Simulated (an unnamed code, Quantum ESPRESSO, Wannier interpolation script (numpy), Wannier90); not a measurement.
# Berry curvature and Hall response of free-standing triangular Rh monolayer, spacing 2.74 A, part 2 of 3

How large a transverse current does the Berry curvature of free-standing triangular Rh monolayer, spacing 2.74 A drive, and how does it follow the filling?

Quantum ESPRESSO and Wannier90; PBE, plane waves, spinors with spin–orbit coupling; Wannier interpolation.

So far. Step 2 (The state with spin–orbit coupling): The run ends ferromagnetic, in the typed pattern.

## Step 7: Check of the interpolation

Level of this step: PBE plane-wave DFT on spinors with spin-orbit coupling, PseudoDojo norm-conserving fully relativistic potentials; Wannier interpolation (Wannier90).

Before any sum the model is held against the path.

Contents of w.win:

```
(the same file with)
geninterp = true
```

Started as:

```
OMP_NUM_THREADS=1 postw90.x w > geninterp.out
```

Log:

```text
[excerpt: banners, tables of k-points and intermediate centres left out]
                                    SYSTEM
                                    ------
                              Lattice Vectors (Ang)
                    a_1     2.740000   0.000000   0.000000
                    a_2    -1.370000   2.372910   0.000000
                    a_3     0.000000   0.000000  14.000000
                   Unit Cell Volume:      91.02483  (Ang^3)
                        Reciprocal-Space Vectors (Ang^-1)
                    b_1     2.293133   1.323941  -0.000000
                    b_2     0.000000   2.647882   0.000000
                    b_3     0.000000  -0.000000   0.448799
 *----------------------------------------------------------------------------*
 |   Site       Fractional Coordinate          Cartesian Coordinate (Ang)     |
 +----------------------------------------------------------------------------+
 | rh   1   0.00000   0.00000   0.50000   |    0.00000   0.00000   7.00000    |
 *----------------------------------------------------------------------------*
 *-------------------------------- POSTW90 -----------------------------------*
 |  Number of Wannier Functions               :                18             |
 |  Number of electrons per state             :                 1             |
 |  Scissor shift applied to conduction bands :             0.000             |
 |  Number of valence bands                   :       not defined             |
 |  Fermi energy (eV)                         :             0.000             |
 |  Output verbosity (1=low, 5=high)          :                 1             |
 |  Timing Level (1=low, 5=high)              :                 1             |
 |  Optimisation (0=memory, 3=speed)          :                 3             |
[... cut ...]
 *----------------------------------------------------------------------------*
 *----------------------------------------------------------------------------*
 *------------------------Generic Band Interpolation--------------------------*
 |  Compute Properties at given k-points      :                 T             |
 |  Calculate band gradients                  :                 F             |
 |  Write data into a single file             :                 T             |
 *----------------------------------------------------------------------------*
 *---------------------------------- K-MESH ----------------------------------*
 +----------------------------------------------------------------------------+
 |                    Distance to Nearest-Neighbour Shells                    |
 |                    ------------------------------------                    |
 |          Shell             Distance (Ang^-1)          Multiplicity         |
 |          -----             -----------------          ------------         |
 +----------------------------------------------------------------------------+
 | The b-vectors are chosen automatically                                     |
 | The following shells are used:                       1,  2                 |
 +----------------------------------------------------------------------------+
 |                        Shell   # Nearest-Neighbours                        |
 |                        -----   --------------------                        |
 |                          1               6                                 |
 |                          2               2                                 |
 +----------------------------------------------------------------------------+
 | Completeness relation is fully satisfied [Eq. (B1), PRB 56, 12847 (1997)]  |
 +----------------------------------------------------------------------------+
 |                  b_k Vectors (Ang^-1) and Weights (Ang^2)                  |
 |                  ----------------------------------------                  |
 |            No.         b_k(x)      b_k(y)      b_k(z)        w_b           |
 |            ---        --------------------------------     --------        |
 +----------------------------------------------------------------------------+
 |                           b_k Directions (Ang^-1)                          |
 |                           -----------------------                          |
 |            No.           x           y           z                         |
 |            ---        --------------------------------                     |
 +----------------------------------------------------------------------------+
 Reading restart information from file w.chk :
 written on   at 19:48:06 ... done
 *---------------------------------------------------------------------------*
 |                      Generic Band Interpolation routines                  |
 *---------------------------------------------------------------------------*
 |                                All done.                                  |
 *---------------------------------------------------------------------------*
 All done: postw90 exiting
```

Hardware: 1 MPI rank of Arm Neoverse V2, shared host.

Wannier model against the run's bands. The electronic bands at the labelled points (eV, zero at the Fermi level; # counts the bands kept):

```tsv
point	#6	#7	#8	#9	#10	#11	#12	#13
Γ	-1.72	-1.38	-1.20	-0.39	-0.22	0.62	0.81	1.49
M	-0.88	0.13	0.14	0.87	1.57	3.27	3.36	7.97
K	-1.67	-1.52	-1.29	-0.94	0.14	8.58	8.67	8.83
Γ	-1.72	-1.38	-1.20	-0.39	-0.22	0.62	0.81	1.49
```

The same for DFT:

```tsv
point	#6	#7	#8	#9	#10	#11	#12	#13
Γ	-1.72	-1.38	-1.20	-0.39	-0.22	0.62	0.81	1.49
M	-0.88	0.13	0.14	0.87	1.57	3.16	3.26	7.48
K	-1.67	-1.52	-1.29	-0.94	0.14	8.16	8.30	8.32
Γ	-1.72	-1.38	-1.20	-0.39	-0.22	0.62	0.81	1.49
```

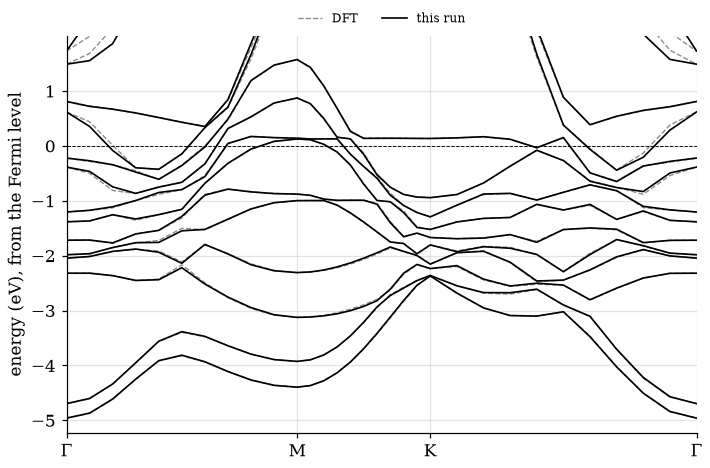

Electronic bands along the path; dashed: DFT.

Read from the output:

```yaml
miss_along_the_path_near_the_fermi_energy_r_m_s: 0.0175 eV
miss_along_the_path_near_the_fermi_energy_largest: 0.0941 eV
```

## Step 8: Hall conductivity by postw90

postw90 sums the same curvature point by point at zero temperature, here on a coarse mesh as a check of size and sign.

Contents of w.win:

```
(the same file with)
berry = true
berry_task = ahc
berry_kmesh = 66 66 1
berry_curv_adpt_kmesh = 3
berry_curv_adpt_kmesh_thresh = 100
fermi_energy_min = -2.1987
fermi_energy_max = -0.1987
fermi_energy_step = 0.1
```

Started as:

```
OMP_NUM_THREADS=1 mpirun -n 2 postw90.x w > ahc.out
```

Log:

```text
[excerpt: banners, tables of k-points and intermediate centres left out]
                                    SYSTEM
                                    ------
                              Lattice Vectors (Ang)
                    a_1     2.740000   0.000000   0.000000
                    a_2    -1.370000   2.372910   0.000000
                    a_3     0.000000   0.000000  14.000000
                   Unit Cell Volume:      91.02483  (Ang^3)
                        Reciprocal-Space Vectors (Ang^-1)
                    b_1     2.293133   1.323941  -0.000000
                    b_2     0.000000   2.647882   0.000000
                    b_3     0.000000  -0.000000   0.448799
 *----------------------------------------------------------------------------*
 |   Site       Fractional Coordinate          Cartesian Coordinate (Ang)     |
 +----------------------------------------------------------------------------+
 | rh   1   0.00000   0.00000   0.50000   |    0.00000   0.00000   7.00000    |
 *----------------------------------------------------------------------------*
 *-------------------------------- POSTW90 -----------------------------------*
 |  Number of Wannier Functions               :                18             |
 |  Number of electrons per state             :                 1             |
 |  Scissor shift applied to conduction bands :             0.000             |
 |  Number of valence bands                   :       not defined             |
 |  Fermi energy     :      21 steps from   -2.199 to   -0.199 eV             |
 |  Output verbosity (1=low, 5=high)          :                 1             |
 |  Timing Level (1=low, 5=high)              :                 1             |
 |  Optimisation (0=memory, 3=speed)          :                 3             |
[... cut ...]
 ==========    -0.0027     0.0473   -39.4509
 Fermi energy (ev):   -1.1987
  Points triggering refinement:    7( 0.16%)
 AHC (S/cm)       x          y          z
 ==========    -0.0582    -0.0073   -84.8156
 Fermi energy (ev):   -1.0987
  Points triggering refinement:   20( 0.46%)
 AHC (S/cm)       x          y          z
 ==========     0.0008     0.0545   155.7977
 Fermi energy (ev):   -0.9987
  Points triggering refinement:   12( 0.28%)
 AHC (S/cm)       x          y          z
 ==========    -0.0288     0.0695  -128.7453
 Fermi energy (ev):   -0.8987
  Points triggering refinement:    0( 0.00%)
 AHC (S/cm)       x          y          z
 ==========    -0.0326     0.0623  -114.2315
 Fermi energy (ev):   -0.7987
  Points triggering refinement:    0( 0.00%)
 AHC (S/cm)       x          y          z
 ==========     0.0181    -0.0126    99.0797
 Fermi energy (ev):   -0.6987
  Points triggering refinement:    6( 0.14%)
 AHC (S/cm)       x          y          z
 ==========    -0.0051    -0.0332   203.3242
 Fermi energy (ev):   -0.5987
  Points triggering refinement:   12( 0.28%)
 AHC (S/cm)       x          y          z
 ==========    -0.0166    -0.0262   299.8903
 Fermi energy (ev):   -0.4987
  Points triggering refinement:   12( 0.28%)
 AHC (S/cm)       x          y          z
 ==========    -0.0180    -0.0185   366.2090
 Fermi energy (ev):   -0.3987
  Points triggering refinement:    6( 0.14%)
 AHC (S/cm)       x          y          z
 ==========    -0.0089    -0.0081   237.8723
 Fermi energy (ev):   -0.2987
  Points triggering refinement:    6( 0.14%)
 AHC (S/cm)       x          y          z
 ==========    -0.0056    -0.0076   181.8189
 Fermi energy (ev):   -0.1987
  Points triggering refinement:    6( 0.14%)
 AHC (S/cm)       x          y          z
 ==========    -0.0044    -0.0066   155.1543
 All done: postw90 exiting
```

Hardware: 2 MPI ranks.

T = 0 K, mesh [66, 66, 1]. Anomalous Hall conductivity, xy against shift of the Fermi energy, zero at the Fermi energy typed for the model:

```tsv
shift of the Fermi energy (eV)	anomalous Hall conductivity, xy (e²/h)
-1.000	-0.503
-0.900	-1.93
-0.800	-2.14
-0.700	-2.48
-0.600	-1.65
-0.500	-0.361
-0.400	-0.481
-0.300	-0.488
-0.200	-0.839
-0.100	-0.143
0.000	-0.306
0.100	0.563
0.200	-0.465
0.300	-0.413
0.400	0.358
0.500	0.735
0.600	1.08
0.700	1.32
0.800	0.86
0.900	0.657
1.000	0.561
```

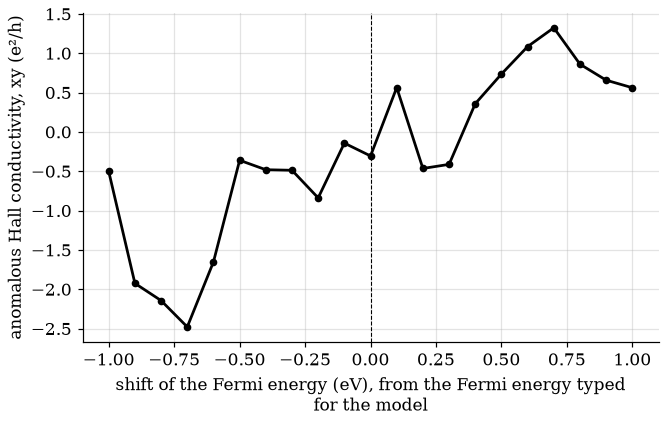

Anomalous Hall conductivity, xy against shift of the Fermi energy.

The scan is centred on the Fermi energy typed for the model. At zero temperature and on this coarse mesh it is a rough check: at zero shift it gives -0.306 against -0.253 from the script's dense sum, whose Fermi energy is moved by -16 meV.

(Continued in part 3 of 3.)

[Logs and program files are shortened in this print: banners, set-up blocks, solver, clock and traceback lines can be left out without a mark of their own.]

[Logs are printed without paths, hosts, clocks, repeated set-up lines and the standing remarks that a program may print on its own settings, such as how far it seeks lower states.]

[Hosts, paths, dates, database ids (printed as entryN), source tags and the programs' standing remarks are cut or masked in the printed files.]

[Where a cell is said to come from a database of computed structures, the database is the Materials Project.]

[Lattice constants of own cells that a recipe calls measured were typed without a cited source.]

[This study's Quantum ESPRESSO runs used version 7.5.]
